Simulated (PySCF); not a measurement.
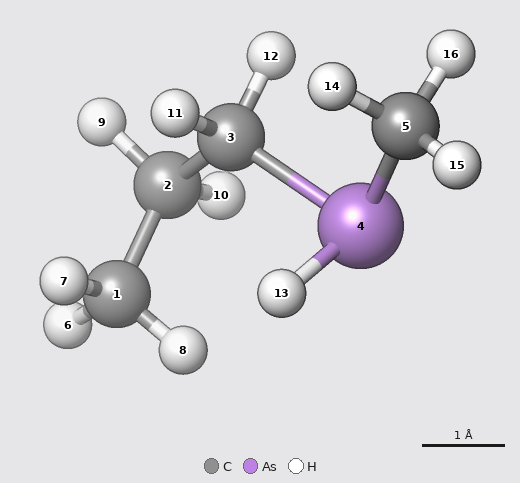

Starting structure of C₄H₁₁As. Style: ball-and-stick. Shown from a free direction.

The start comes from GFN2-xTB. Its atoms were then displaced at random by about 0.03 Å.

Method: PBE0-D3(BJ)/def2-SVP geometry optimisation, gas phase (PySCF).

```xyz
16

C    -2.0900   -0.7342   -0.2751
C    -1.5584    0.6873    0.0209
C    -0.1170    0.5875    0.3290
As    1.1528   -0.1757   -1.1140
C     2.7535   -0.0357   -0.1673
H    -3.2290   -0.5532   -0.4911
H    -1.9799   -1.3483    0.5475
H    -1.6230   -1.0677   -1.1852
H    -2.0741    1.1651    0.9339
H    -1.6825    1.3567   -0.8032
H     0.0593    0.0011    1.2949
H     0.3566    1.6011    0.5665
H     0.7652   -1.5897   -0.7189
H     2.6058   -0.3196    0.9231
H     3.5189   -0.6553   -0.6081
H     3.0924    1.0644   -0.1320
```

Where does the relaxation end?

The atom that moves furthest after the best rigid fit is H8 (0.16 Å). By element the largest moves are H 0.16 Å, C 0.12 Å, As 0.09 Å. Among the contacts that change: As4–C5 1.865 → 1.969 Å, C3–As4 2.068 → 1.983 Å, C1–H6 1.173 → 1.100 Å, C1–H7 1.032 → 1.102 Å. Among the angles between lasting bonds that change: H7–C1–H8 116.3° → 107.4°, C2–C1–H6 103.1° → 111.4°, C3–As4–H13 90.3° → 96.3°. After 6 geometry steps the energy has fallen by 72.1 kJ/mol. Cost: 60 s on 1 thread of Arm Neoverse V1 (shared host).

The structure at the end:

```xyz
16

C    -2.1924   -0.6657   -0.2722
C    -1.5359    0.6773    0.0096
C    -0.0590    0.5852    0.3749
As    1.0848   -0.1225   -1.0819
C     2.7954   -0.0013   -0.1148
H    -3.2672   -0.5513   -0.4773
H    -2.0864   -1.3494    0.5855
H    -1.7418   -1.1627   -1.1464
H    -2.0716    1.1784    0.8350
H    -1.6542    1.3369   -0.8677
H     0.0882   -0.0221    1.2829
H     0.3411    1.5895    0.5911
H     0.8587   -1.6014   -0.7693
H     2.7191   -0.3861    0.9119
H     3.5610   -0.5723   -0.6589
H     3.1106    1.0516   -0.0817
```

The end point in the same view:

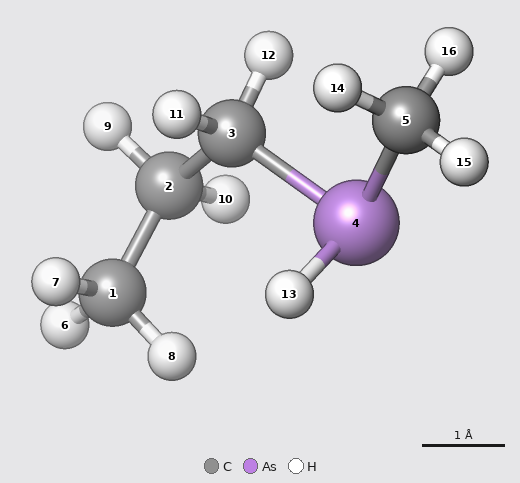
